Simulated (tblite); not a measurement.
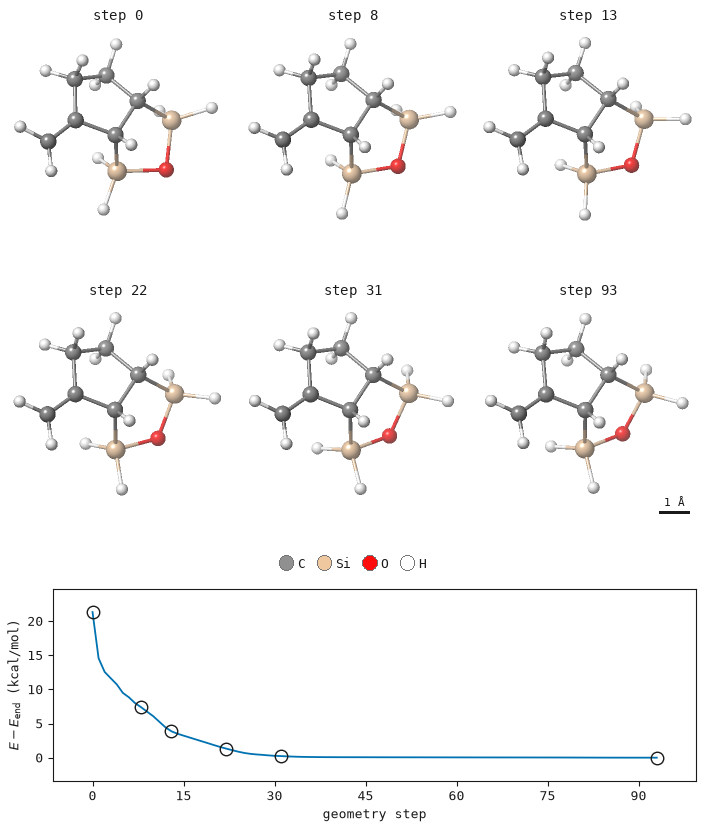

Frames of a relaxation of C6H12OSi2, marked on the history of the run. Style: ball-and-stick. Shown at a tilt.

These are results of GFN2-xTB geometry optimisation, gas phase in tblite 0.8.0, not measurements. 

**What happens along the run?**

The O atom moves most after the best rigid fit: 0.82 Å. By element the largest moves are O 0.82 Å, H 0.81 Å, Si 0.14 Å, C 0.13 Å. Near-neighbour distances that change, for instance: O–Si 1.730 → 1.639 Å, C–Si 1.840 → 1.920 Å, C–Si 1.856 → 1.908 Å, C–C 1.512 → 1.544 Å. Among the angles between lasting bonds that change: Si–O–Si 98.7° → 120.5°, O–Si–H 113.3° → 106.6°, C–C–H 115.9° → 122.0°. Among other motions, torsion angles change about O–Si by about 45°, O–Si by about 45°, C–Si by about 30°. The energy falls by 21.3 kcal/mol in 93 geometry steps. From step 0 to 8: H atoms move most (0.19 Å), energy −13.9 kcal/mol. From step 8 to 13: an H atom moves most (0.27 Å), energy −3.53 kcal/mol. From step 13 to 22: H atoms move most (0.26 Å), energy −2.53 kcal/mol. From step 22 to 31: O and H atoms move most (0.23 Å), energy −1.10 kcal/mol. From step 31 to 93: an H atom moves most (0.15 Å), energy −0.24 kcal/mol.

```
step  E − E(0), kcal/mol
   0                0.00
   1               -6.77
   2               -8.77
   3               -9.69
   4              -10.60
   5              -11.84
   6              -12.49
   7              -13.33
   8              -13.93
   9              -14.60
  10              -15.25
  14              -17.82
  19              -19.20
  23              -20.22
  27              -20.85
  32              -21.13
  36              -21.23
  41              -21.26
  45              -21.26
  49              -21.27
  54              -21.28
  58              -21.28
  62              -21.29
  67              -21.29
  71              -21.30
  76              -21.30
  80              -21.31
  84              -21.32
  89              -21.33
  93              -21.33
```

Time and hardware: the GFN2-xTB geometry optimisation behind this (21 atoms in its input) took 3 s on one thread of Intel Xeon at 2.5 GHz, with a peak memory of 0.18 GiB. The host was shared with other jobs.
